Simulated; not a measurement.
**Geometry relaxation of EuCo2P2 (part 1 of 2)**

- system: EuCo2P2 (5 atoms in the cell)
- method: DFT PBE+U, scalar-relativistic, plane waves, PAW, Ueff = 6 eV on Eu f, spin-polarised

Figures and captions count atoms from 1; the log counts them from 0 in places.

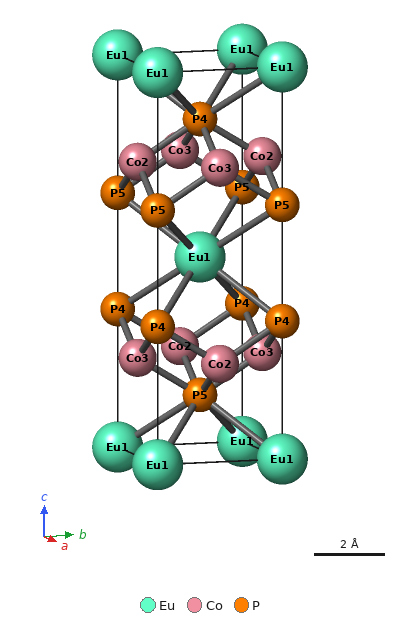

**Figure 1.** The structure as given in the input (ball-and-stick view of the cell 2 times as large as that of the calculation, set on its symmetry axes, seen slightly off an axis; atoms are numbered from 1 in the order of the input).

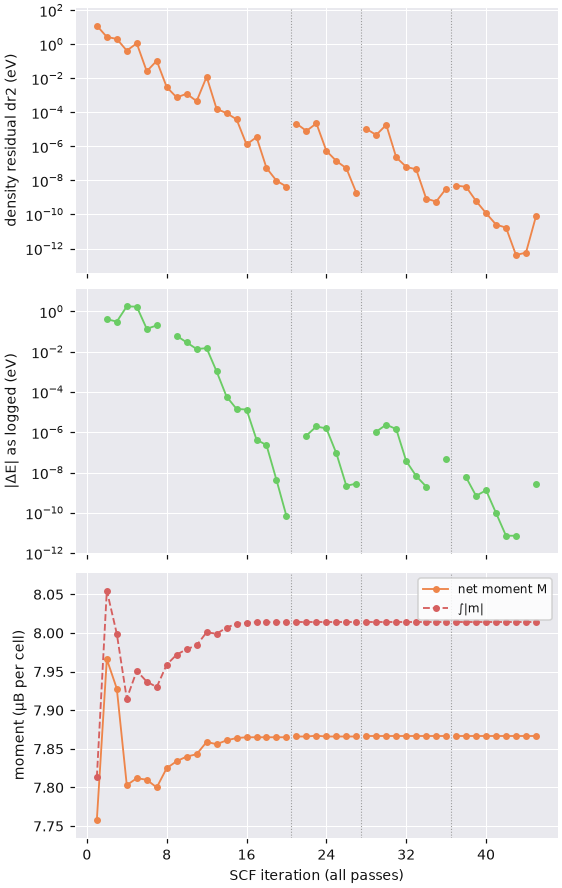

**Figure 2.** Convergence of the self-consistent field: density residual dr2, size of the energy change and magnetic moment against the SCF iteration. The dotted lines part the SCF passes of the relaxation: geometry steps, rejected trials and re-solves on a re-selected basis. The passes take 20, 7, 9 and 9 iterations. The net moment goes from 7.8 to 7.9 μB per cell.

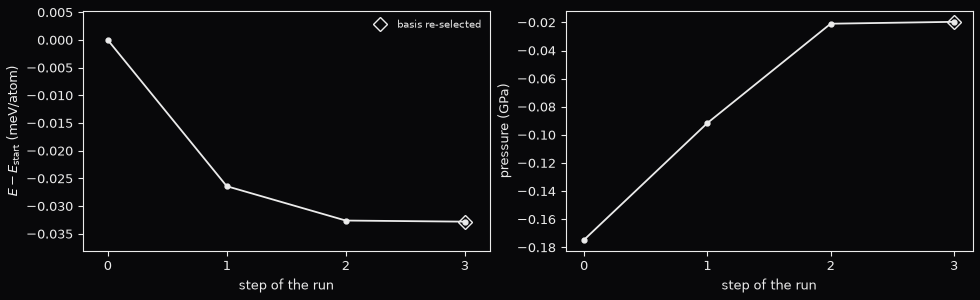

**Figure 3.** Progress of the relaxation, step by step (the first geometry is step 0 here and step 1 in the log). The energy falls by next to nothing (0.0 meV per atom) in 2 geometry steps. Largest force component: 0.044 eV/Å at the start, 0.00073 eV/Å at the end. The pressure goes from −0.17 to −0.02 GPa. The atoms keep their places relative to the cell (all moves are under 0.005 Å). The space group stays I4/mmm (No. 139). A last SCF at the same geometry on a re-selected plane-wave basis shifts the energy by next to nothing (0.0 meV per atom). (Atoms are counted from 1 in the order of the input.)

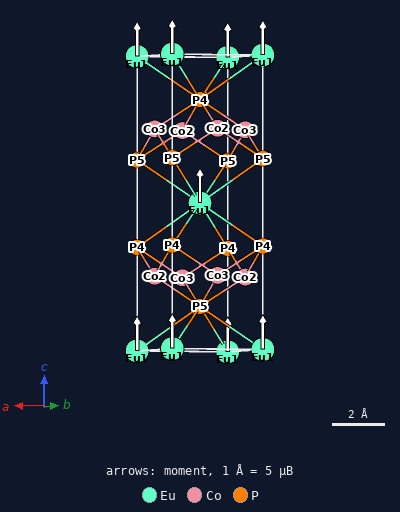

**Figure 4.** Magnetic moments of the sites as white arrows (ball-and-stick view of the cell 2 times as large as that of the calculation, set on its symmetry axes, seen at an oblique angle; atoms are numbered from 1 in the order of the input); small moments hardly show. The run is collinear, so the axis drawn is arbitrary. Site moments: Eu1 (6.91 μB); Co2, Co3 (0.38 μB). They are counted near the atoms and needn't add up to the moment of the cell.

The input and output of the run follow.

**Input file**
```yaml
crystal:
  lattice:
    - [-1.8835981771, 1.8835981771, 5.7002095144]
    - [1.8835981771, -1.8835981771, 5.7002095144]
    - [1.8835981771, 1.8835981771, -5.7002095144]
  atoms:
    - { symbol: Eu, position: [0.0, 0.0, 0.0], spin: 7.6 }
    - { symbol: Co, position: [0.75, 0.25, 0.5], spin: 0.41 }
    - { symbol: Co, position: [0.25, 0.75, 0.5], spin: 0.41 }
    - { symbol: P, position: [0.3517155073, 0.3517155073, 0.0] }
    - { symbol: P, position: [0.6482844927, 0.6482844927, 0.0] }
basis:
  ecutwfc: 420
  ecutrho_ratio: 4
kpoints:
  mp_grid: { grid: [14, 14, 14] }
hamiltonian:
  xc: pbe
  hubbard:
    sites:
      - { species: Eu, l: f, u_eff: 6.0, starting_ns: start.occupation_matrices }
    ns_hold: { iters: 6 }
scf:
  occupations: { method: gaussian, width: 0.05 }
  lower_state_search: "off"
output:
  forces: true
  stress: true
  eigenvalues: true
  populations: true
magnetization:
  spin_polarized: true
relax:
  f_tol: 0.01
  max_steps: 40
  cell: { stress_tol: 0.1, fix: [volume] }
```

Run as:
```bash
dft run input.yaml --threads 8 --pin off --max-ram 22528MiB --backend cpu --events-out ev --progress --plain --runs-dir out
```

**What the program printed**
```
basis.fft_grid_basis auto: the FFT boxes are laid along the combinations [[1, 0, 1], [0, 1, 1], [0, 0, 1]] of the cell's own vectors, 3.767, 3.767 and 6.292 Å long. The dense box has 27×27×45 points. Along the cell's own vectors, as sized, it would have 45×45×45, 2.78 times as many. Of the 16 symmetry operations that the crystal satisfies within crystal.symmetry.tolerance (time reversal apart; of a slab, those that keep its plane) the dense box along the cell's own vectors carries 16, and the one as laid loses 12 of those. basis.fft_grid_basis: typed keeps the cell's own vectors: state it where this run's energies or levels are differenced outside the engine with another run's, or held beside a run that keeps those vectors.
Eu: projections on atomic orbitals take those of the free atom [Kr 4d10] 4f7 5s2 5p6 5d0 6s2, of charge +0.00 (hamiltonian.pseudopotentials.projection_atoms); the dataset's partial waves leave at most 1.0e-3 of an orbital's norm unspanned inside its sphere
Co: projections on atomic orbitals take those of the free atom [Ne] 3s2 3p6 3d7 4s2, of charge +0.00 (hamiltonian.pseudopotentials.projection_atoms); the dataset's partial waves leave at most 1.4e-6 of an orbital's norm unspanned inside its sphere
P: projections on atomic orbitals take those of the free atom [Ne] 3s2 3p3, of charge +0.00 (hamiltonian.pseudopotentials.projection_atoms); the dataset's partial waves leave at most 1.0e-7 of an orbital's norm unspanned inside its sphere
hamiltonian.hubbard.sites[].starting_ns: atoms 0 take their starting occupation matrices from start.occupation_matrices, whose run converged (SHA-256 )
Engine: dft, x86_64-unknown-linux-gnu
Pseudopotentials: kind: paw
Pseudopotential: Eu, paw, valence charge 17, recommended cutoff 420 eV (normal), Eu.paw
Pseudopotential: Co, paw, valence charge 17, recommended cutoff 420 eV (normal), Co.paw
Pseudopotential: P, paw, valence charge 5, recommended cutoff 420 eV (normal), P.paw
Functional definition: PBE
  parameter kappa = 0.804
  parameter beta = 0.06672455060314922
  exchange = pbe_x(kappa = kappa, mu = beta*pi^2/3)
  correlation = pbe_c(beta = beta)
Crystal: 5 atoms, lattice volume = 80.896 Å³
Basis set: ecut = 420 eV, 1575 PW (Γ), FFT grids on a1+a3, a2+a3, a3, exchange–correlation on 54×54×90 points (8 copies of the dense FFT grid, shifted against one another)
Bands: 42, of which v1, the nominal top of the filled ones, is band 31 counted from 1 (30 counted from 0)
Symmetry: 16 space group operations
Space group: I4/mmm (ITA 139), of the structure as read, at distance tolerance 4.3e-5 Å
Magnetic group: BNS 139.531 (UNI 1191), of the structure as read, at distance tolerance 4.3e-5 Å
k-points: 244 of 2744
Non-local potential: Eu, projectors of the file, l = 0: 3, l = 1: 2, l = 2: 2, l = 3: 3
Non-local potential: Co, projectors of the file, l = 0: 3, l = 1: 2, l = 2: 3, l = 3: 1
Non-local potential: P, projectors of the file, l = 0: 2, l = 1: 2, l = 2: 2
PAW form: soft (Blöchl's): semilocal exchange-correlation on the pseudo side does not see the compensation charge
PAW one-centre angular grid: Eu, 590 points (default); XC on 64 Gauss nodes
PAW one-centre angular grid: Co, 590 points (default); XC on 64 Gauss nodes
PAW one-centre angular grid: P, 110 points (default); XC on 64 Gauss nodes
Initial density: superposition of atomic densities (chi_scale 0.1, normalization cell)
Starting moments: Σ|m| = 8.42 μB on 3 of 5 sites
Initial wavefunctions: pseudopotential atomic-orbital guess
Functional: x = pbe(κ = 0.804, μ = 0.2195149727645171), c = pbe(β = 0.06672455060314922)
SCF iter   1: F=—  HF=-20533.360863 eV  |F-HF|=—  |Δ(HF+E_count)|=         —  Δρ=2.15e-1 (↑2.15e-1 ↓1.71e-1)  dr2=1.25e1  dr2_m=2.58e1  M=7.758 μB ∫|m|=7.813 μB  β_m=0.30  ethr=3.10e-3  ⟨swp⟩=7.0  Hψ=85555  notcnv=0
preconditioner: auto → Kerker (q_TF=auto, 2.603 Å⁻¹)  [metal: Δε(μ)=0.005 eV  Ē_g=10.123 eV  σ=0.050 eV  W_gap=0.05  n_scr=24 (ndim 8)  ℏωp=27.1 eV  f_vac=0.000  D(μ)=4.49/eV (n_scr^D=32)]
spin=Collinear: Kerker preconditioning applied to the charge; magnetization (m = ρ↑ − ρ↓) channel mixes plain (no charge-response kernel on spin).
SCF iter   2: F=—  HF=-20533.777623 eV  |F-HF|=—  |Δ(HF+E_count)|=   4.17e-1  Δρ=1.48e-1 (↑1.48e-1 ↓1.20e-1)  dr2=2.71e0  dr2_m=1.24e1  M=7.966 μB ∫|m|=8.055 μB  β_m=0.30  ethr=3.10e-3  ⟨swp⟩=3.1  Hψ=40797  notcnv=0  defer=2217
SCF iter   3: F=—  HF=-20534.091961 eV  |F-HF|=—  |Δ(HF+E_count)|=   3.14e-1  Δρ=1.01e-1 (↑1.01e-1 ↓8.14e-2)  dr2=2.07e0  dr2_m=5.99e0  M=7.928 μB ∫|m|=7.999 μB  β_m=1.00  ethr=3.10e-3  ⟨swp⟩=2.5  Hψ=33248  notcnv=0  defer=2058
SCF iter   4: F=—  HF=-20532.290448 eV  |F-HF|=—  |Δ(HF+E_count)|=    1.80e0  Δρ=9.80e-3 (↑7.09e-3 ↓9.80e-3)  dr2=4.25e-1  dr2_m=7.11e-3  M=7.803 μB ∫|m|=7.915 μB  β_m=0.30  ethr=3.10e-3  ⟨swp⟩=3.1  Hψ=36430  notcnv=0  defer=1994
SCF iter   5: F=—  HF=-20534.029978 eV  |F-HF|=—  |Δ(HF+E_count)|=    1.74e0  Δρ=3.77e-2 (↑3.77e-2 ↓1.02e-2)  dr2=1.14e0  dr2_m=2.29e-1  M=7.812 μB ∫|m|=7.951 μB  β_m=0.30  ethr=6.96e-4  ⟨swp⟩=4.4  Hψ=48980  notcnv=0  defer=2141
SCF iter   6: F=—  HF=-20533.891871 eV  |F-HF|=—  |Δ(HF+E_count)|=   1.38e-1  Δρ=4.38e-3 (↑4.38e-3 ↓4.09e-3)  dr2=2.59e-2  dr2_m=7.44e-3  M=7.810 μB ∫|m|=7.937 μB  β_m=1.00  ethr=6.96e-4  ⟨swp⟩=3.9  Hψ=42645  notcnv=0  defer=2071
SCF iter   7: F=—  HF=-20534.094877 eV  |F-HF|=—  |Δ(HF+E_count)|=   2.03e-1  Δρ=1.11e-2 (↑1.11e-2 ↓1.08e-3)  dr2=1.07e-1  dr2_m=2.11e-2  M=7.800 μB ∫|m|=7.930 μB  β_m=0.30  ethr=4.25e-5  ⟨swp⟩=3.2  Hψ=38358  notcnv=0  defer=2042
Mixer restart at iter 7: flushing history
SCF iter   8: F=—  HF=-20534.180275 eV  |F-HF|=—  |Δ(HF+E_count)|=         —  Δρ=1.78e-3 (↑1.78e-3 ↓1.13e-3)  dr2=3.07e-3  dr2_m=9.68e-4  M=7.825 μB ∫|m|=7.959 μB  β_m=1.00  ethr=4.25e-5  ⟨swp⟩=3.0  Hψ=34889  notcnv=0  defer=2021
SCF iter   9: F=—  HF=-20534.242450 eV  |F-HF|=—  |Δ(HF+E_count)|=   6.22e-2  Δρ=6.96e-4 (↑5.56e-4 ↓6.96e-4)  dr2=7.56e-4  dr2_m=8.67e-5  M=7.834 μB ∫|m|=7.972 μB  β_m=1.00  ethr=5.04e-6  ⟨swp⟩=2.1  Hψ=32488  notcnv=0  defer=1994
SCF iter  10: F=—  HF=-20534.271522 eV  |F-HF|=—  |Δ(HF+E_count)|=   2.91e-2  Δρ=8.58e-4 (↑8.58e-4 ↓4.62e-4)  dr2=1.24e-3  dr2_m=9.24e-5  M=7.840 μB ∫|m|=7.979 μB  β_m=0.30  ethr=1.24e-6  ⟨swp⟩=2.2  Hψ=31777  notcnv=0  defer=1989
Mixer restart at iter 10: flushing history
spin-set hold released at iteration 10 (site moments contracting): the magnetisation degrees of freedom join the quasi-Newton model from the next iteration; the mixer history was flushed
SCF iter  11: F=—  HF=-20534.285250 eV  |F-HF|=—  |Δ(HF+E_count)|=   1.37e-2  Δρ=5.71e-4 (↑4.89e-4 ↓5.71e-4)  dr2=4.56e-4  dr2_m=1.27e-4  M=7.843 μB ∫|m|=7.984 μB  β_m=0.64  ethr=1.24e-6  ⟨swp⟩=2.0  Hψ=24368  notcnv=0  defer=1988
SCF iter  12: F=—  HF=-20534.300380 eV  |F-HF|=—  |Δ(HF+E_count)|=   1.51e-2  Δρ=2.94e-3 (↑2.94e-3 ↓1.48e-3)  dr2=1.24e-2  dr2_m=4.97e-4  M=7.859 μB ∫|m|=8.001 μB  β_m=0.46  ethr=7.48e-7  ⟨swp⟩=2.6  Hψ=37897  notcnv=0  defer=1988
SCF iter  13: F=—  HF=-20534.299323 eV  |F-HF|=—  |Δ(HF+E_count)|=   1.06e-3  Δρ=5.94e-4 (↑5.94e-4 ↓4.80e-4)  dr2=1.60e-4  dr2_m=2.06e-4  M=7.856 μB ∫|m|=7.999 μB  β_m=0.73  ethr=7.48e-7  ⟨swp⟩=2.1  Hψ=35590  notcnv=0  defer=1971
SCF iter  14: F=—  HF=-20534.299382 eV  |F-HF|=—  |Δ(HF+E_count)|=   5.91e-5  Δρ=3.71e-4 (↑3.71e-4 ↓1.34e-4)  dr2=9.01e-5  dr2_m=4.33e-5  M=7.861 μB ∫|m|=8.007 μB  β_m=0.86  ethr=2.62e-7  ⟨swp⟩=2.2  Hψ=28601  notcnv=0  defer=1941
SCF iter  15: F=—  HF=-20534.299396 eV  |F-HF|=—  |Δ(HF+E_count)|=   1.45e-5  Δρ=1.68e-4 (↑1.68e-4 ↓1.21e-4)  dr2=3.90e-5  dr2_m=4.05e-6  M=7.864 μB ∫|m|=8.012 μB  β_m=0.69  ethr=1.48e-7  ⟨swp⟩=2.3  Hψ=31788  notcnv=0  defer=1941
SCF iter  16: F=—  HF=-20534.299383 eV  |F-HF|=—  |Δ(HF+E_count)|=   1.35e-5  Δρ=5.77e-5 (↑5.77e-5 ↓4.33e-5)  dr2=1.30e-6  dr2_m=1.64e-6  M=7.865 μB ∫|m|=8.013 μB  β_m=0.81  ethr=6.39e-8  ⟨swp⟩=2.0  Hψ=26897  notcnv=0  defer=1938
SCF iter  17: F=—  HF=-20534.299383 eV  |F-HF|=—  |Δ(HF+E_count)|=   4.33e-7  Δρ=4.09e-5 (↑4.09e-5 ↓3.21e-5)  dr2=3.49e-6  dr2_m=3.40e-8  M=7.865 μB ∫|m|=8.014 μB  β_m=0.91  ethr=2.13e-9  ⟨swp⟩=2.0  Hψ=31472  notcnv=0  defer=1938
iter 18 did not close the SCF: its close was put off until two iterations running show no level that it waits for move by more than its bar (scf_convergence_deferred on its scf_iter line)
SCF iter  18: F=-20534.299383 eV  HF=-20534.299383 eV  |F-HF|=5.45e-8  |Δ(HF+E_count)|=   2.30e-7  Δρ=4.48e-6 (↑4.15e-6 ↓4.48e-6)  dr2=5.40e-8  dr2_m=1.11e-9  M=7.865 μB ∫|m|=8.014 μB  β_m=0.81  ethr=1.64e-10  ⟨swp⟩=13.5  Hψ=118344  notcnv=0
iter 19 did not close the SCF: its close was put off until two iterations running show no level that it waits for move by more than its bar (scf_convergence_deferred on its scf_iter line)
SCF iter  19: F=-20534.299383 eV  HF=-20534.299383 eV  |F-HF|=5.52e-9  |Δ(HF+E_count)|=   4.29e-9  Δρ=2.59e-6 (↑2.59e-6 ↓1.25e-6)  dr2=9.65e-9  dr2_m=6.83e-10  M=7.865 μB ∫|m|=8.014 μB  β_m=0.91  ethr=8.86e-11  ⟨swp⟩=2.7  Hψ=63709  notcnv=0
SCF iter  20: F=-20534.299383 eV  HF=-20534.299383 eV  |F-HF|=3.23e-9  |Δ(HF+E_count)|=  6.91e-11  Δρ=1.16e-6 (↑1.08e-6 ↓1.16e-6)  dr2=4.34e-9  dr2_m=1.64e-11  M=7.865 μB ∫|m|=8.014 μB  ethr=1.58e-11  ⟨swp⟩=2.5  Hψ=59324  notcnv=0
SCF 1 converged in 20 iterations: F = -20534.299383 eV  dr2 = 4.34e-9
  greatest PAW one-centre occupation: 1.000 electrons in one spin orbital (limit 2), on the Co atom at site 2 (counted from 0), in its partial waves of l = 1
relax step   1: F+E_penalty+E_count = -20534.29938309 eV  Δ(F+E_penalty+E_count) = +0.000e0 eV  max|allowed force component| = 4.352e-2 eV/Å  Δτ_max = 0.0000 Å  P = -0.175 GPa  Ω = 80.896 Å³  fix = [volume]  reactions: volume -0.175 GPa  (20 SCF iters, dr2 threshold 1.00e-7 eV, accepted)
Initial density: handed on by an earlier stage of this run
Starting moments: Σ|m| = 8.42 μB on 3 of 5 sites; this step starts from the density that it was given
Initial wavefunctions: those handed on with the density
iter 1 solved again at ethr=3.54e-8 eV; its pass at ethr=3.10e-3 eV (dr2=2.16e-5 eV) is discarded
SCF iter   1: F=—  HF=-20534.299514 eV  |F-HF|=—  |Δ(HF+E_count)|=         —  Δρ=1.30e-4 (↑1.30e-4 ↓1.04e-4)  dr2=2.19e-5  dr2_m=6.65e-6  M=7.866 μB ∫|m|=8.014 μB  β_m=0.30  ethr=3.54e-8  ⟨swp⟩=3.0  Hψ=112495  notcnv=0
preconditioner: auto → Kerker (q_TF=auto, 2.603 Å⁻¹)  [metal: Δε(μ)=0.003 eV  Ē_g=10.125 eV  σ=0.050 eV  W_gap=0.03  n_scr=24 (ndim 8)  ℏωp=27.1 eV  f_vac=0.000  D(μ)=2.99/eV (n_scr^D=24)]
spin=Collinear: Kerker preconditioning applied to the charge; magnetization (m = ρ↑ − ρ↓) channel mixes plain (no charge-response kernel on spin).
SCF iter   2: F=—  HF=-20534.299515 eV  |F-HF|=—  |Δ(HF+E_count)|=   6.91e-7  Δρ=8.33e-5 (↑8.33e-5 ↓7.72e-5)  dr2=8.10e-6  dr2_m=3.30e-6  M=7.866 μB ∫|m|=8.014 μB  β_m=0.46  ethr=3.54e-8  ⟨swp⟩=1.0  Hψ=20496  notcnv=0
SCF iter   3: F=—  HF=-20534.299517 eV  |F-HF|=—  |Δ(HF+E_count)|=   1.95e-6  Δρ=9.79e-5 (↑9.79e-5 ↓7.01e-5)  dr2=2.26e-5  dr2_m=7.42e-7  M=7.867 μB ∫|m|=8.014 μB  β_m=0.38  ethr=1.33e-8  ⟨swp⟩=2.0  Hψ=30646  notcnv=0
SCF iter   4: F=—  HF=-20534.299515 eV  |F-HF|=—  |Δ(HF+E_count)|=   1.55e-6  Δρ=1.02e-5 (↑9.32e-6 ↓1.02e-5)  dr2=5.44e-7  dr2_m=6.81e-9  M=7.866 μB ∫|m|=8.014 μB  β_m=0.46  ethr=1.33e-8  ⟨swp⟩=2.0  Hψ=25567  notcnv=0
SCF iter   5: F=—  HF=-20534.299515 eV  |F-HF|=—  |Δ(HF+E_count)|=   9.02e-8  Δρ=8.69e-6 (↑8.69e-6 ↓5.50e-6)  dr2=1.39e-7  dr2_m=1.72e-8  M=7.866 μB ∫|m|=8.014 μB  β_m=0.57  ethr=8.92e-10  ⟨swp⟩=2.5  Hψ=31716  notcnv=0
SCF iter   6: F=—  HF=-20534.299515 eV  |F-HF|=—  |Δ(HF+E_count)|=   2.20e-9  Δρ=7.55e-6 (↑7.55e-6 ↓2.47e-6)  dr2=5.20e-8  dr2_m=6.58e-9  M=7.866 μB ∫|m|=8.014 μB  β_m=0.77  ethr=2.28e-10  ⟨swp⟩=2.2  Hψ=31839  notcnv=0
SCF iter   7: F=-20534.299515 eV  HF=-20534.299515 eV  |F-HF|=6.77e-10  |Δ(HF+E_count)|=   2.82e-9  Δρ=1.71e-6 (↑4.78e-7 ↓1.71e-6)  dr2=1.90e-9  dr2_m=6.07e-10  M=7.866 μB ∫|m|=8.014 μB  ethr=8.52e-11  ⟨swp⟩=4.3  Hψ=81554  notcnv=0
SCF 2 converged in 7 iterations: F = -20534.299515 eV  dr2 = 1.90e-9
```

Timing: the PBE+U fixed-volume relaxation behind this (5 atoms in its input) took 1.9 min on 8 threads of Intel Xeon at 2.7 GHz, with a peak memory of 2.1 GiB. The host was shared, and the program was a development build.
